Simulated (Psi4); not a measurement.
Interaction calculation, with input and output: BNBrClO (part 1 of 2)

The run: interaction calculation of BNBrClO, SMILES O=NBr.[B]Cl. Method and program: SSAPT0/jun-cc-pVTZ, RHF (Psi4 1.11).

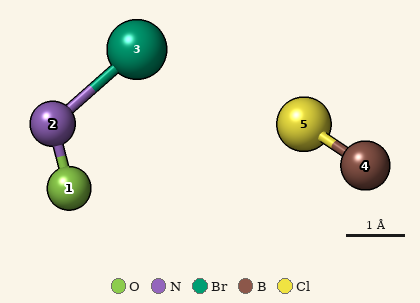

Fig. 1: The structure as given in the input (ball-and-stick view, seen at a tilt; atoms are numbered from 1 in the order of the input).

### Input file (input.in)
```
memory 1600 mb

molecule {
  0 1
  O      0.940720    -0.638530     0.448830
  N     -0.074760    -0.582070    -0.103500
  Br    -0.865960     1.220600    -0.345330
  --
  0 1
  B      1.768880     4.521430     1.261900
  Cl     1.415910     3.999350    -0.185370
  units angstrom
  symmetry c1
  no_reorient
  no_com
}

set globals {
  basis                   jun-cc-pVTZ
  reference               rhf
  scf_type                df
  freeze_core             true
  scf_initial_accelerator none
  df_basis_scf            def2-universal-jkfit
}

energy_value, wavefunction = energy('ssapt0', return_wfn=True)
```

Machine: 1 thread of AMD EPYC (Zen 3), 24 GiB of memory available, shared host.

Run as:
```bash
psi4 input.in input.out -n 1
```

### The program's output
```
Psi4 1.11 release

   => Loading Basis Set <=

    Name: JUN-CC-PVTZ
    Role: ORBITAL
    Keyword: BASIS

   => Loading Basis Set <=

    Name: JUN-CC-PVTZ
    Role: ORBITAL
    Keyword: BASIS

  //>>>>>>>>>>>>>>>>>>>>>>>>>>>>>>>>>>>//
  //              Dimer HF             //
  //<<<<<<<<<<<<<<<<<<<<<<<<<<<<<<<<<<<//

   => Loading Basis Set <=

    Name: JUN-CC-PVTZ
    Role: ORBITAL
    Keyword: BASIS

         ---------------------------------------------------------
                                   SCF
                              RHF Reference
                        1 Threads,   1525 MiB Core
         ---------------------------------------------------------

  ==> Geometry <==

    Molecular point group: c1
    Full point group: C1

    Geometry (in Angstrom), charge = 0, multiplicity = 1:

       Center              X                  Y                   Z               Mass
    ------------   -----------------  -----------------  -----------------  -----------------
         O            0.940720000000    -0.638530000000     0.448830000000    15.994914619570
         N           -0.074760000000    -0.582070000000    -0.103500000000    14.003074004430
         BR          -0.865960000000     1.220600000000    -0.345330000000    78.918337600000
         B            1.768880000000     4.521430000000     1.261900000000    11.009305360000
         CL           1.415910000000     3.999350000000    -0.185370000000    34.968852682000

  Running in c1 symmetry.

  Rotational constants: A =      0.10440  B =      0.01728  C =      0.01521 [cm^-1]
  Rotational constants: A =   3129.91421  B =    518.06994  C =    455.93172 [MHz]
  Nuclear repulsion =  317.764897088136422

  Charge       = 0
  Multiplicity = 1
  Electrons    = 72
  Nalpha       = 36
  Nbeta        = 36

  ==> Algorithm <==

  SCF Algorithm Type is DF.
  DIIS enabled.
  MOM disabled.
  Fractional occupation disabled.
  Guess Type is SAD.
  Energy threshold   = 1.00e-08
  Density threshold  = 1.00e-08
  Integral threshold = 1.00e-12

  ==> Primary Basis <==

  Basis Set: JUN-CC-PVTZ
    Blend: JUN-CC-PVTZ
    Number of shells: 72
    Number of basis functions: 212
    Number of Cartesian functions: 243
    Spherical Harmonics?: true
    Max angular momentum: 3

   => Loading Basis Set <=

    Name: DEF2-UNIVERSAL-JKFIT
    Role: JKFIT
    Keyword: DF_BASIS_SCF

  ==> Integral Setup <==

  DFHelper Memory: AOs need 0.211 GiB; user supplied 1.118 GiB.
  SCF_SUBTYPE=INCORE selected. In-core MEM_DF algorithm will be used.
  Using in-core AOs.

  ==> MemDFJK: Density-Fitted J/K Matrices <==

    J tasked:                   Yes
    K tasked:                   Yes
    wK tasked:                   No
    Memory [MiB]:              1144
    Algorithm:                 Core
    Schwarz Cutoff:           1E-12
    Mask sparsity (%):       5.8250
    Fitting Condition:        1E-10

   => Auxiliary Basis Set <=

  Basis Set: DEF2-UNIVERSAL-JKFIT
    Blend: DEF2-UNIVERSAL-JKFIT
    Number of shells: 173
    Number of basis functions: 623
    Number of Cartesian functions: 801
    Spherical Harmonics?: true
    Max angular momentum: 5

  Minimum eigenvalue in the overlap matrix is 2.4497216416E-04.
  Reciprocal condition number of the overlap matrix is 3.6881135862E-05.
    Using symmetric orthogonalization.

  ==> Pre-Iterations <==

  SCF Guess: Superposition of Atomic Densities via on-the-fly atomic UHF (no occupation information).

   -------------------------
    Irrep   Nso     Nmo
   -------------------------
     A        212     212
   -------------------------
    Total     212     212
   -------------------------

  ==> Iterations <==

                           Total Energy        Delta E     RMS |[F,P]|

   @DF-RHF iter SAD: -3183.17971922577908   -3.18318e+03   0.00000e+00
   @DF-RHF iter   1: -3185.59885242506562   -2.41913e+00   4.93944e-03 DIIS
   @DF-RHF iter   2: -3185.73261856301178   -1.33766e-01   3.06412e-03 DIIS
   @DF-RHF iter   3: -3185.85208728275757   -1.19469e-01   4.30441e-04 DIIS
   @DF-RHF iter   4: -3185.85701150486193   -4.92422e-03   1.41167e-04 DIIS
   @DF-RHF iter   5: -3185.85822657833842   -1.21507e-03   7.61352e-05 DIIS
   @DF-RHF iter   6: -3185.85859403802169   -3.67460e-04   4.43780e-05 DIIS
   @DF-RHF iter   7: -3185.85884131778721   -2.47280e-04   1.72905e-05 DIIS
   @DF-RHF iter   8: -3185.85887302584979   -3.17081e-05   5.94330e-06 DIIS
   @DF-RHF iter   9: -3185.85887544448497   -2.41864e-06   1.61228e-06 DIIS
   @DF-RHF iter  10: -3185.85887560365518   -1.59170e-07   5.49871e-07 DIIS
   @DF-RHF iter  11: -3185.85887562115022   -1.74950e-08   2.13415e-07 DIIS
   @DF-RHF iter  12: -3185.85887562430662   -3.15640e-09   6.65256e-08 DIIS
   @DF-RHF iter  13: -3185.85887562468497   -3.78350e-10   2.41911e-08 DIIS
   @DF-RHF iter  14: -3185.85887562473135   -4.63842e-11   1.02730e-08 DIIS
   @DF-RHF iter  15: -3185.85887562474454   -1.31877e-11   4.63785e-09 DIIS
  Energy and wave function converged.

  ==> Post-Iterations <==

    Orbital Energies [Eh]
    ---------------------

    Doubly Occupied:

       1A   -490.048068     2A   -104.886959     3A    -65.188044
       4A    -58.543322     5A    -58.541809     6A    -58.541641
       7A    -20.731733     8A    -15.825359     9A    -10.619447
      10A     -9.861019    11A     -8.085628    12A     -8.084034
      13A     -8.084028    14A     -7.686174    15A     -7.472551
      16A     -7.465673    17A     -7.464974    18A     -3.216206
      19A     -3.213030    20A     -3.212112    21A     -3.203414
      22A     -3.203391    23A     -1.644644    24A     -1.197534
      25A     -1.086007    26A     -0.939063    27A     -0.751859
      28A     -0.744600    29A     -0.698618    30A     -0.691364
      31A     -0.548670    32A     -0.546905    33A     -0.443586
      34A     -0.443089    35A     -0.419763    36A     -0.359215

    Virtual:

      37A      0.033880    38A      0.036794    39A      0.044796
      40A      0.046894    41A      0.048437    42A      0.063450
      43A      0.076023    44A      0.087166    45A      0.096210
      46A      0.098725    47A      0.102069    48A      0.116002
      49A      0.129076    50A      0.131472    51A      0.144891
      52A      0.156757    53A      0.158623    54A      0.164715
      55A      0.178378    56A      0.196564    57A      0.197456
      58A      0.214641    59A      0.234424    60A      0.247204
      61A      0.258040    62A      0.261193    63A      0.269165
      64A      0.282138    65A      0.293532    66A      0.305510
      67A      0.309509    68A      0.331172    69A      0.350564
      70A      0.358171    71A      0.364987    72A      0.375106
      73A      0.385903    74A      0.407815    75A      0.421714
      76A      0.432583    77A      0.480239    78A      0.492232
      79A      0.510189    80A      0.526766    81A      0.536870
      82A      0.546773    83A      0.556769    84A      0.583483
      85A      0.612130    86A      0.624295    87A      0.650982
      88A      0.666549    89A      0.687280    90A      0.706300
      91A      0.707100    92A      0.720694    93A      0.733436
      94A      0.739452    95A      0.752580    96A      0.759291
      97A      0.774807    98A      0.795469    99A      0.802604
     100A      0.808896   101A      0.821078   102A      0.825246
     103A      0.837309   104A      0.855561   105A      0.884574
     106A      0.898820   107A      0.902317   108A      0.915796
     109A      0.956398   110A      0.962735   111A      0.978828
     112A      1.007029   113A      1.048773   114A      1.052166
     115A      1.079982   116A      1.176412   117A      1.254580
     118A      1.271696   119A      1.338373   120A      1.466411
     121A      1.481172   122A      1.481970   123A      1.572951
     124A      1.613244   125A      1.626734   126A      1.638813
     127A      1.662115   128A      1.754959   129A      1.765361
     130A      1.797378   131A      1.798078   132A      1.865557
     133A      1.878061   134A      1.881844   135A      1.889714
     136A      1.901449   137A      1.904389   138A      1.918293
     139A      2.007386   140A      2.038435   141A      2.086347
     142A      2.101045   143A      2.132253   144A      2.161802
     145A      2.165562   146A      2.197720   147A      2.220986
     148A      2.221773   149A      2.232490   150A      2.272064
     151A      2.304455   152A      2.307076   153A      2.314476
     154A      2.322449   155A      2.349211   156A      2.357711
     157A      2.389617   158A      2.395267   159A      2.403971
     160A      2.423296   161A      2.468125   162A      2.516907
     163A      2.538487   164A      2.571264   165A      2.621691
     166A      2.657774   167A      2.696495   168A      2.714892
     169A      2.720750   170A      2.722157   171A      2.737735
     172A      2.777732   173A      2.827876   174A      2.933418
     175A      3.339206   176A      3.450987   177A      3.455466
     178A      3.560538   179A      3.650141   180A      3.746737
     181A      4.039171   182A      4.112131   183A      4.163867
     184A      4.204992   185A      4.255833   186A      4.294797
     187A      4.544411   188A      4.709047   189A      4.725301
     190A      4.844357   191A      5.027642   192A      5.052607
     193A      5.156717   194A      5.185633   195A      5.260456
     196A      5.451982   197A      5.480615   198A      5.501157
     199A      5.970984   200A      5.987573   201A      6.034546
     202A      6.985630   203A      6.996220   204A      7.021576
     205A      7.027999   206A      7.106338   207A      7.382477
     208A      7.428433   209A      7.468064   210A      7.649728
     211A     10.225215   212A     14.837209

    Final Occupation by Irrep:
              A
    DOCC [    36 ]
    NA   [    36 ]
    NB   [    36 ]

  @DF-RHF Final Energy: -3185.85887562474454

   => Energetics <=

    Nuclear Repulsion Energy =            317.7648970881364221
    One-Electron Energy =               -5059.8604819783176936
    Two-Electron Energy =                1556.2367092654367298
    Total Energy =                      -3185.8588756247445417

Computation Completed

Properties will be evaluated at   0.000000,   0.000000,   0.000000 [a0]

Properties computed using the SCF density matrix

 Multipole Moments:

 ------------------------------------------------------------------------------------
     Multipole            Electronic (a.u.)      Nuclear  (a.u.)        Total (a.u.)
 ------------------------------------------------------------------------------------

 L = 1.  Multiply by 2.5417464519 to convert [e a0] to [Debye]
 Dipole X            :        -18.2930849           18.1578303           -0.1352546
 Dipole Y            :       -235.1969242          234.5799621           -0.6169621
 Dipole Z            :         10.6261365          -11.4558977           -0.8297612
 Magnitude           :                                                    1.0428038

 ------------------------------------------------------------------------------------

	total time  =         11 seconds =       0.18 minutes

  //>>>>>>>>>>>>>>>>>>>>>>>>>>>>>>>>>>>//
  //            Monomer A HF           //
  //<<<<<<<<<<<<<<<<<<<<<<<<<<<<<<<<<<<//

  ==> Geometry <==

    Molecular point group: c1
    Full point group: C1

    Geometry (in Angstrom), charge = 0, multiplicity = 1:

       Center              X                  Y                   Z               Mass
    ------------   -----------------  -----------------  -----------------  -----------------
         O            0.940720000000    -0.638530000000     0.448830000000    15.994914619570
         N           -0.074760000000    -0.582070000000    -0.103500000000    14.003074004430
         BR          -0.865960000000     1.220600000000    -0.345330000000    78.918337600000
      Gh(B)           1.768880000000     4.521430000000     1.261900000000    11.009305360000
      Gh(CL)          1.415910000000     3.999350000000    -0.185370000000    34.968852682000

  Running in c1 symmetry.

  Rotational constants: A =      0.10440  B =      0.01728  C =      0.01521 [cm^-1]
  Rotational constants: A =   3129.91421  B =    518.06994  C =    455.93172 [MHz]
  Nuclear repulsion =  145.618835829711429

  Charge       = 0
  Multiplicity = 1
  Electrons    = 50
  Nalpha       = 25
  Nbeta        = 25

  ==> Iterations <==

                           Total Energy        Delta E     RMS |[F,P]|

   @DF-RHF iter SAD: -2699.36504202769311   -2.69937e+03   0.00000e+00
   @DF-RHF iter   1: -2701.46271368310454   -2.09767e+00   4.91465e-03 DIIS
   @DF-RHF iter   2: -2701.58645839998007   -1.23745e-01   3.09136e-03 DIIS
   @DF-RHF iter   3: -2701.70942503747483   -1.22967e-01   4.21567e-04 DIIS
   @DF-RHF iter   4: -2701.71409494526506   -4.66991e-03   1.32079e-04 DIIS
   @DF-RHF iter   5: -2701.71523772246746   -1.14278e-03   7.45654e-05 DIIS
   @DF-RHF iter   6: -2701.71559417397475   -3.56452e-04   4.42539e-05 DIIS
   @DF-RHF iter   7: -2701.71585519247901   -2.61019e-04   1.63487e-05 DIIS
   @DF-RHF iter   8: -2701.71588216800865   -2.69755e-05   5.16465e-06 DIIS
   @DF-RHF iter   9: -2701.71588373709392   -1.56909e-06   1.27155e-06 DIIS
   @DF-RHF iter  10: -2701.71588383945436   -1.02360e-07   4.58966e-07 DIIS
   @DF-RHF iter  11: -2701.71588385334144   -1.38871e-08   1.45314e-07 DIIS
   @DF-RHF iter  12: -2701.71588385515133   -1.80989e-09   3.63974e-08 DIIS
   @DF-RHF iter  13: -2701.71588385525774   -1.06411e-10   1.19678e-08 DIIS
   @DF-RHF iter  14: -2701.71588385527775   -2.00089e-11   2.75793e-09 DIIS
  Energy and wave function converged.

  ==> Post-Iterations <==

    Final Occupation by Irrep:
              A
    DOCC [    25 ]
    NA   [    25 ]
    NB   [    25 ]

  @DF-RHF Final Energy: -2701.71588385527775

   => Energetics <=

    Nuclear Repulsion Energy =            145.6188358297114291
    One-Electron Energy =               -4049.1674490907544168
    Two-Electron Energy =                1201.8327294057653489
    Total Energy =                      -2701.7158838552777524

Computation Completed

Properties will be evaluated at   0.000000,   0.000000,   0.000000 [a0]

Properties computed using the SCF density matrix

 Multipole Moments:

 ------------------------------------------------------------------------------------
     Multipole            Electronic (a.u.)      Nuclear  (a.u.)        Total (a.u.)
```

The Psi4 run behind this (5 atoms in its input) took 51 s (wall time) on one thread of AMD EPYC 7B13 (Zen 3). The machine was shared, so the time is rough.
